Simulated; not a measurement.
# Is ScAgPt in the AlB2 type a stable metal?, part 2 of 3

The plan: relax ScAgPt in the AlB2 type, check its phonons, and, if the lattice is stable, compute its Eliashberg function and ρ(T).

DFT PBEsol, scalar-relativistic, plane waves, PAW; PAW set soft_1.

So far. Step 4 (Relaxing cell and atoms): The largest force is now zero by symmetry and the largest stress component 0.0096 GPa. Step 5 (Tight relaxation): The largest force is now zero by symmetry and the largest stress component 0.0020 GPa, small enough for phonons. The relaxed cell has a = 4.565, c = 2.888 Å (conventional setting).

The structure was built from a prototype and need not be the compound's stable phase.

**6. Phonons by linear response: q 2×2×2, k 4×4×6**

Couplings are defined for a stable lattice alone, so phonons come first.

Input file input.yaml:

```yaml
crystal:
  lattice:
    - [4.5654599149, 0.0, 0.0]
    - [-2.2827299574, 3.9538042662, 0.0]
    - [0.0, 0.0, 2.8884059908]
  atoms:
    - { symbol: Sc, position: [0.0, 0.0, 0.0] }
    - { symbol: Ag, position: [0.3333333333, 0.6666666667, 0.5] }
    - { symbol: Pt, position: [0.6666666667, 0.3333333333, 0.5] }
kpoints:
  mp_grid: { grid: [4, 4, 6] }
hamiltonian:
  xc: pbesol
  pseudopotentials: { kind: paw, paw: { folder: soft_1 }, xc_functional: pbe }
scf:
  occupations: { method: methfessel_paxton, width: 0.2 }
output:
  eigenvalues: true
phonons:
  method: dfpt
  qmesh: [2, 2, 2]
  temperatures: { t_max: 1000, t_step: 50 }
  qpath:
    path:
      - [[0.0, 0.0, 0.0], [0.5, 0.0, 0.0], [0.33333333, 0.33333333, 0.0], [0.0, 0.0, 0.0], [0.0, 0.0, 0.5], [0.5, 0.0, 0.5], [0.33333333, 0.33333333, 0.5], [0.0, 0.0, 0.5]]
      - [[0.5, 0.0, 0.5], [0.5, 0.0, 0.0]]
      - [[0.33333333, 0.33333333, 0.5], [0.33333333, 0.33333333, 0.0]]
    npoints: 10
```

On the command line:

```
$ dft run input.yaml --threads 4 --pin off --max-ram 12288MiB --backend cpu --events-out ev --progress --plain --runs-dir out
```

Numbers of over 12 decimals in the logs are rounded to 6 here.

What it wrote:

```text
Warning: phonons: the dynamical matrix that this run interpolates holds no multipole term above the dipole-dipole one, and a site of this crystal is no centre of inversion, so its interpolated transverse optical and acoustic branches and sound speeds can stay off near Gamma, and the density of states and the thermodynamics with them. What a run solves at a wave vector of phonons.qpoints, Gamma apart, where the deck admits one, is free of this, and under fd what a larger phonons.supercell samples
[...]
Crystal: 3 atoms, lattice volume = 52.138 Å³
Basis set: ecut = 420 eV, 1011 PW (Γ), exchange–correlation on 64×64×40 points (8 copies of the dense FFT grid, shifted against one another)
Bands: 29, of which v1, the nominal top of the filled ones, is band 24 counted from 1 (23 counted from 0)
Symmetry: 12 space group operations
k-points: 16 of 96 (time reversal used)
[...]
SCF iter   1: F=—  HF=-22029.605595 eV  |F-HF|=—  |Δ(HF+E_count)|=         —  Δρ=3.33e-1  dr2=1.29e2  ethr=3.10e-3  ⟨swp⟩=4.1  Hψ=1473  notcnv=0
[...]
SCF iter  13: F=-22020.761693 eV  HF=-22020.761693 eV  |F-HF|=3.64e-12  |Δ(HF+E_count)|=  3.64e-12  S|Δr|=    0.00e0  Δρ=9.48e-8  dr2=3.80e-12  ethr=1.00e-12  ⟨swp⟩=5.7  Hψ=1928  notcnv=0
SCF 1 converged in 13 iterations: F = -22020.761693 eV  dr2 = 3.80e-12
[...]
SCF iter   1: F=—  HF=-22020.761693 eV  |F-HF|=—  |Δ(HF+E_count)|=         —  Δρ=1.94e-7  dr2=1.16e-11  ethr=7.21e-9  ⟨swp⟩=3.1  Hψ=2853  notcnv=0
eigensolver tolerance schedule: the retry pair's looser diagonalisation over-reported the residual by 297191.97 of it (diagonalisation noise at 2.24 of the residual, at the tolerance the schedule requests for it); recorded, not acted on — ethr = c·dr2/N_el stays at c = 1.0e-1
[...]
SCF iter   2: F=-22020.761693 eV  HF=-22020.761693 eV  |F-HF|=1.82e-11  |Δ(HF+E_count)|=   4.55e-9  S|Δr|=    0.00e0  Δρ=1.02e-7  dr2=5.92e-12  ethr=1.00e-12  ⟨swp⟩=2.8  Hψ=1914  notcnv=0
SCF 2 converged in 2 iterations: F = -22020.761693 eV  dr2 = 5.92e-12
phonons: the bands overlap, so this run is a metal and interpolates without the dipole-dipole term. If the crystal is really an insulator or semiconductor, its LO-TO splitting is missing
NSCF: frozen V_eff on 16 k-points
[...]
DFPT response loops at q = (0, 0, 0) (fractional): preconditioner auto → Kerker (q_TF=auto, 2.691 Å⁻¹) (partly filled bands, converged f_vac=0.000); β = 1.00, the filter's whole step (`scf.mixing.beta` (0.50) is not read by the response loops under this deck's `scf.mixing.preconditioner`; to damp them name `kerker` or `kerker_dos`, under which they read `scf.mixing.beta`, and type it under 1.00, their step now; both keys bind the ground state too); Broyden in place of MSR1
[...]
SCF converged after 13 iterations
Stability not checked: this state was not tested for a lower state beside it, because cold or Methfessel-Paxton smearing, or corrected tetrahedra, fill the levels in a way that the test cannot read (fill_not_monotonic; see scf.lower_state_search)
Free energy (F): -22020.761693 eV
[...]
Internal energy: -22020.766623 eV  (E = F + TS)
E sigma→0 (E₀):  -22020.762925 eV
Entropy (-TS):   0.004930 eV (1.643 meV/atom)
Fermi energy:    16.841622 eV
[...]
--- Band table (eV; the first three rows and the last of 16) ---
  k-point 0: bands = [... 20 lower, 13.2051, 15.2372, 15.2372, 16.7439, 16.7853, 16.7853, 20.1403, 20.1403, ... 1 higher]
  k-point 1: bands = [... 20 lower, 13.3156, 14.6090, 14.6090, 17.4200, 17.6806, 17.6806, 19.6360, 19.6360, ... 1 higher]
  k-point 2: bands = [... 20 lower, 13.8467, 13.8467, 14.8057, 18.5136, 18.8318, 18.8318, 19.2178, 19.2178, ... 1 higher]
  k-point 15: bands = [... 20 lower, 14.4022, 15.2441, 16.3896, 17.1793, 17.4780, 17.8800, 18.3495, 19.8996, ... 1 higher]
--- Phonons (Γ-DFPT): 6 representative perturbations + reference (Σ response iterations 18) ---
  ASR residual: 7.532e-5 → 0.000e0 eV/Å²; symmetrization residual: 1.223e-5 eV/Å²
  ASR residual per site (eV/Å²): 3.80e-5 2.18e-5 7.53e-5
  Γ frequencies (cm⁻¹): 0.00 0.00 0.00 12.43 144.09 160.99 160.99 202.21 202.21
--- Phonons (arbitrary-q DFPT): 4 irreducible q on the 2×2×2 mesh ---
  q = [0.0000, 0.0000, 0.0000] (star 1, of the zone-centre solve; hermiticity 2.24e-6, symmetrization 2.83e-10): 0.00 0.00 0.00 12.43 144.09 160.99 160.99 202.21 202.21
  q = [0.0000, 0.0000, -0.5000] (star 1, 6 solved perturbations in 132 linear systems a pass and spin channel, the states on 28 of 96 k-point pairs; hermiticity 6.92e-7, symmetrization 3.45e-7): 68.51 68.51 87.91 126.53 126.53 129.56 190.15 190.15 262.47
  q = [0.0000, -0.5000, 0.0000] (star 3, 9 solved perturbations on 28 of 96 k-point pairs; hermiticity 2.43e-5, symmetrization 9.24e-6): 17.67 18.62 44.45 104.89 135.08 144.48 166.04 197.77 209.21
[...]
sum rule: each row above includes the acoustic sum rule's correction from the zone centre's row sums; it moved no ω² by more than (0.48 cm⁻¹)²
  mesh force constants: q→R imaginary residual 1.66e-17; ASR residual 7.532e-5 → 0.000e0 eV/Å²; symmetrization residual 1.066e-14 eV/Å²
  interpolated dispersion: 93 rows × 9 modes
  density of states and harmonic sums: on the 16×16×22 q-mesh, interpolated from the force constants of a 2×2×2 supercell (no non-analytic term)
  largest difference from the sums on the solved wave vectors: F 1.35e-1 eV, S 1.97e-4 and C_V 6.29e-5 eV/K
  zero-point energy: 0.071439 eV/cell   skipped modes (ω ≤ 0): 14, of them read as no rigid motion or as one in doubt: 11 (1.971e-2 modes/cell left out, lowest -37.44 cm⁻¹)   left out of the sums: 2.25e-3 of the cell's modes: C_V's classical limit lies that fraction below 3 k_B per atom; for a crystal, a wire or a layer, F and S can be off by more, and a phonons.interpolated_qmesh denser along its periods is the remedy for the sampling
```

Wall time 42 s (4 threads of AMD EPYC 7B13 (Zen 3), shared host); peak memory 0.6 GiB; 2 min of CPU time.

The column dr2 measures how far the density is from self-consistency, as an energy; F and HF (Harris–Foulkes) agree once it is small.

Numbers from this step:

| Property | Result |
| --- | --- |
| share of imaginary modes in the plain interpolation between solved wavevectors | 0.0028 |
| highest frequency, solved or plainly interpolated | 299.4 cm⁻¹ |

Solved on the 2×2×2 mesh alone; all other wavevectors are interpolated. The phonon branches at the labelled points (cm⁻¹):

| point | branch 1 | branch 2 | branch 3 | branch 4 | branch 5 | branch 6 | branch 7 | branch 8 | branch 9 |
| --- | --- | --- | --- | --- | --- | --- | --- | --- | --- |
| Γ | 0 | 0 | 0 | 12 | 144 | 161 | 161 | 202 | 202 |
| M | 18 | 19 | 44 | 105 | 135 | 144 | 166 | 198 | 209 |
| K | 23 | 29 | 47 | 120 | 127 | 143 | 166 | 200 | 206 |
| Γ | 0 | 0 | 0 | 12 | 144 | 161 | 161 | 202 | 202 |
| A | 68 | 68 | 88 | 126 | 126 | 130 | 190 | 190 | 262 |
| L | -37 | 58 | 98 | 106 | 133 | 155 | 171 | 196 | 296 |
| H | 40 | 53 | 65 | 124 | 129 | 159 | 161 | 198 | 299 |
| A | 68 | 68 | 88 | 126 | 126 | 130 | 190 | 190 | 262 |
| jump to L | -37 | 58 | 98 | 106 | 133 | 155 | 171 | 196 | 296 |
| M | 18 | 19 | 44 | 105 | 135 | 144 | 166 | 198 | 209 |
| jump to H | 40 | 53 | 65 | 124 | 129 | 159 | 161 | 198 | 299 |
| K | 23 | 29 | 47 | 120 | 127 | 143 | 166 | 200 | 206 |

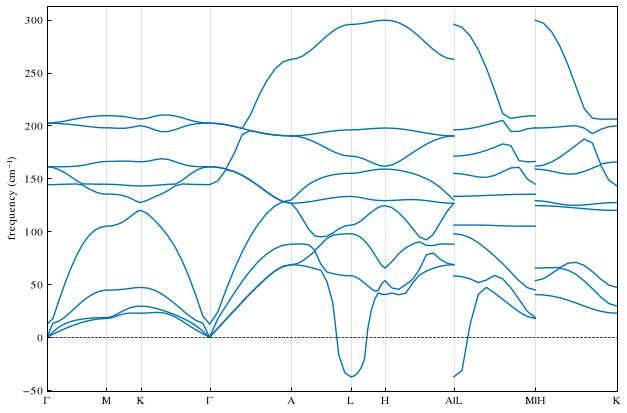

Phonon branches along the path.

Lowest modes at the softest wavevector of the mesh. Modes at q = (0.500, 0.000, 0.500), with each element's share of the kinetic energy (negative means imaginary):

| mode | frequency (cm⁻¹) | Sc % | Ag % | Pt % |
| --- | --- | --- | --- | --- |
| 1 | -37.4 | 64 | 21 | 16 |
| 2 | 58.0 | 0 | 34 | 66 |
| 3 | 97.7 | 3 | 19 | 77 |
| 4 | 105.9 | 0 | 23 | 77 |
| 5 | 133.0 | 100 | 0 | 0 |
| 6 | 154.8 | 33 | 60 | 7 |

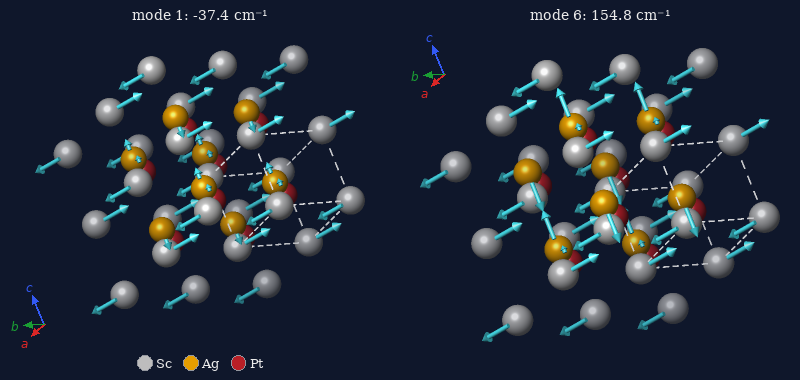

Displacement patterns of modes 1 and 6 at q = (0.500, 0.000, 0.500); arrows are exaggerated. 2×2×2 cells are drawn. Some periodic images of atoms are drawn too.

Among the solved wavevectors the lowest mode, translations apart, is -37.4 cm⁻¹, imaginary.

**7. Phonons: q 3×3×2, k 6×6×8**

An imaginary mode on so few k-points may come from the sampling, so the phonons are repeated with another q and k mesh.

Changes to input.yaml since step 6:

```diff
@@ -10,3 +10,3 @@
 kpoints:
-  mp_grid: { grid: [4, 4, 6] }
+  mp_grid: { grid: [6, 6, 8] }
 hamiltonian:
@@ -20,3 +20,3 @@
   method: dfpt
-  qmesh: [2, 2, 2]
+  qmesh: [3, 3, 2]
   temperatures: { t_max: 1000, t_step: 50 }
```

What it wrote:

```text
[...]
Crystal: 3 atoms, lattice volume = 52.138 Å³
Basis set: ecut = 420 eV, 1011 PW (Γ), exchange–correlation on 64×64×40 points (8 copies of the dense FFT grid, shifted against one another)
Bands: 29, of which v1, the nominal top of the filled ones, is band 24 counted from 1 (23 counted from 0)
Symmetry: 12 space group operations
k-points: 35 of 288 (time reversal used)
[...]
SCF iter   1: F=—  HF=-22029.609326 eV  |F-HF|=—  |Δ(HF+E_count)|=         —  Δρ=3.34e-1  dr2=1.29e2  ethr=3.10e-3  ⟨swp⟩=4.0  Hψ=3198  notcnv=0
[...]
SCF iter  13: F=-22020.709608 eV  HF=-22020.709608 eV  |F-HF|=0.00e0  |Δ(HF+E_count)|=  2.18e-11  S|Δr|=    0.00e0  Δρ=3.57e-8  dr2=6.06e-13  ethr=1.00e-12  ⟨swp⟩=5.9  Hψ=4371  notcnv=0
SCF 1 converged in 13 iterations: F = -22020.709608 eV  dr2 = 6.06e-13
[...]
SCF iter   2: F=-22020.709608 eV  HF=-22020.709608 eV  |F-HF|=7.28e-12  |Δ(HF+E_count)|=   3.63e-9  S|Δr|=    0.00e0  Δρ=1.13e-7  dr2=5.72e-12  ethr=1.00e-12  ⟨swp⟩=5.7  Hψ=4019  notcnv=0
SCF 2 converged in 2 iterations: F = -22020.709608 eV  dr2 = 5.72e-12
[...]
SCF converged after 13 iterations
[...]
Free energy (F): -22020.709608 eV
[...]
Internal energy: -22020.704555 eV  (E = F + TS)
E sigma→0 (E₀):  -22020.708344 eV
Entropy (-TS):   -0.005053 eV (-1.684 meV/atom)
Fermi energy:    16.807114 eV
[...]
--- Band table (eV; the first three rows and the last of 35) ---
  k-point 0: bands = [... 20 lower, 13.1981, 15.2573, 15.2573, 16.7044, 16.7672, 16.7672, 20.0963, 20.0963, ... 1 higher]
  k-point 1: bands = [... 20 lower, 13.2814, 14.8414, 14.8414, 17.0971, 17.3371, 17.3371, 19.7776, 19.7776, ... 1 higher]
  k-point 2: bands = [... 20 lower, 14.0028, 14.2080, 14.2080, 18.0551, 18.3403, 18.3403, 19.2581, 19.2581, ... 1 higher]
  k-point 34: bands = [... 20 lower, 14.3255, 15.4777, 16.0223, 17.4581, 17.4705, 17.7237, 18.2926, 20.3395, ... 1 higher]
[...]
ASR residual: 1.818e-5 → 0.000e0 eV/Å²; symmetrization residual: 1.355e-5 eV/Å²
  ASR residual per site (eV/Å²): 1.60e-5 1.82e-5 1.34e-5
  Γ frequencies (cm⁻¹): -35.94 0.00 0.00 0.00 136.91 146.34 146.34 199.18 199.18
--- Phonons (arbitrary-q DFPT): 6 irreducible q on the 3×3×2 mesh ---
[...]
interpolated dispersion: 93 rows × 9 modes
[...]
```

It took 1.9 min on 4 threads; peak memory 0.82 GiB.

This step gave:

* share of imaginary modes in the plain interpolation between solved wavevectors: 0.0285
* highest frequency, solved or plainly interpolated: 316.7 cm⁻¹

Solved on the 3×3×2 mesh alone; all other wavevectors are interpolated. The phonon branches at the labelled points (cm⁻¹):

| point | branch 1 | branch 2 | branch 3 | branch 4 | branch 5 | branch 6 | branch 7 | branch 8 | branch 9 |
| --- | --- | --- | --- | --- | --- | --- | --- | --- | --- |
| Γ | -36 | 0 | 0 | 0 | 137 | 146 | 146 | 199 | 199 |
| M | -16 | 17 | 41 | 101 | 122 | 142 | 153 | 185 | 208 |
| K | 12 | 25 | 43 | 110 | 111 | 130 | 138 | 196 | 203 |
| Γ | -36 | 0 | 0 | 0 | 137 | 146 | 146 | 199 | 199 |
| A | 71 | 71 | 85 | 88 | 88 | 131 | 190 | 190 | 299 |
| L | -55 | 60 | 96 | 106 | 111 | 149 | 173 | 198 | 306 |
| H | -56 | -51 | 44 | 109 | 132 | 152 | 165 | 200 | 317 |
| A | 71 | 71 | 85 | 88 | 88 | 131 | 190 | 190 | 299 |
| jump to L | -55 | 60 | 96 | 106 | 111 | 149 | 173 | 198 | 306 |
| M | -16 | 17 | 41 | 101 | 122 | 142 | 153 | 185 | 208 |
| jump to H | -56 | -51 | 44 | 109 | 132 | 152 | 165 | 200 | 317 |
| K | 12 | 25 | 43 | 110 | 111 | 130 | 138 | 196 | 203 |

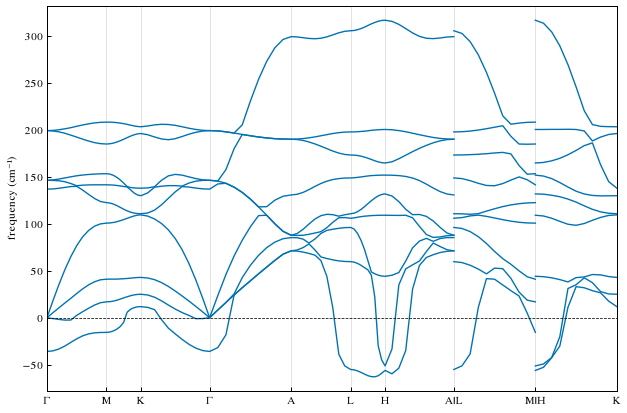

Phonon branches along the path.

Lowest modes at the softest wavevector of the mesh. The modes at q = (0.333, 0.333, 0.500) (shares of kinetic energy by element, %) (negative means imaginary):

| mode | frequency (cm⁻¹) | Sc % | Ag % | Pt % |
| --- | --- | --- | --- | --- |
| 1 | -56.1 | 82 | 0 | 18 |
| 2 | -51.3 | 71 | 29 | 0 |
| 3 | 44.1 | 0 | 36 | 64 |
| 4 | 109.1 | 18 | 0 | 82 |
| 5 | 131.8 | 0 | 0 | 100 |
| 6 | 151.8 | 29 | 71 | 0 |

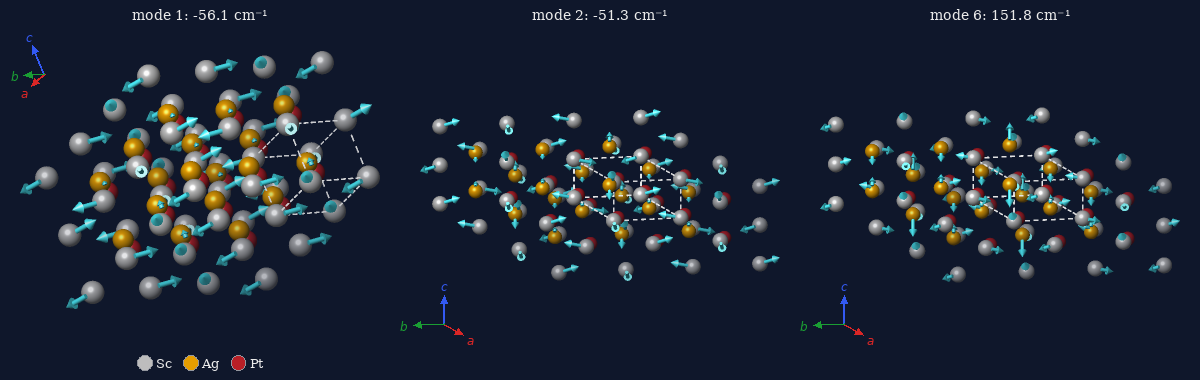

Displacement patterns of modes 1, 2 and 6 at q = (0.333, 0.333, 0.500); arrows are exaggerated. 3×3×2 cells are drawn. Some periodic images of atoms are drawn too.

The modes has structure finer than the step of the table below, so its rows give means over 25 cm⁻¹, whole bins alone (the curve runs from -71.9 to 335 cm⁻¹). Peaks (cm⁻¹: height): Ag 48.5: 0.0237, 143.2: 0.0191, 199.6: 0.0530; Pt 30.5: 0.0208, 53.6: 0.0251, 102.2: 0.0298, 117.6: 0.0213, 199.6: 0.0233; Sc 117.6: 0.0247, 143.2: 0.0466, 163.7: 0.0121, 194.4: 0.0113, 296.9: 0.0123.

Phonopy on the run's constants, 15x15x19 mesh, Gaussian sigma 2.9 cm⁻¹. The modes by wavenumber; means over each step; values in 1/cm⁻¹/cell:

| wavenumber (cm⁻¹) | Ag | Pt | Sc |
| --- | --- | --- | --- |
| -50 | 6.3e-4 | 3.0e-4 | 0.00240 |
| -25 | 0.00130 | 0.00202 | 0.00172 |
| 0 | 0.00164 | 0.00469 | 7.6e-4 |
| 25 | 0.00940 | 0.0171 | 0.00376 |
| 50 | 0.0193 | 0.0222 | 0.00645 |
| 75 | 0.00893 | 0.0160 | 0.00503 |
| 100 | 0.00829 | 0.0225 | 0.0121 |
| 125 | 0.00452 | 0.0131 | 0.0231 |
| 150 | 0.0105 | 0.00337 | 0.0270 |
| 175 | 0.0200 | 0.00517 | 0.00654 |
| 200 | 0.0346 | 0.0134 | 0.00733 |
| 225 | 4.5e-4 | 1.1e-4 | 0.00392 |
| 250 | 1.4e-4 | 1.6e-5 | 0.00470 |
| 275 | 1.1e-4 | 1.0e-5 | 0.00602 |
| 300 | 1.1e-4 | 6.3e-6 | 0.00884 |

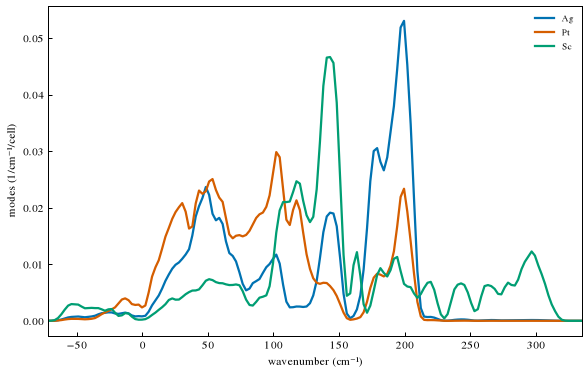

Modes against wavenumber.

[end of part 2 of 3]

[Logs are printed without paths, hosts, clocks, repeated set-up lines and the standing remarks that a program may print on its own settings, such as how far it seeks lower states.]

[Hosts, paths, dates, database ids (printed as entryN), source tags and the programs' standing remarks are cut or masked in the printed files.]
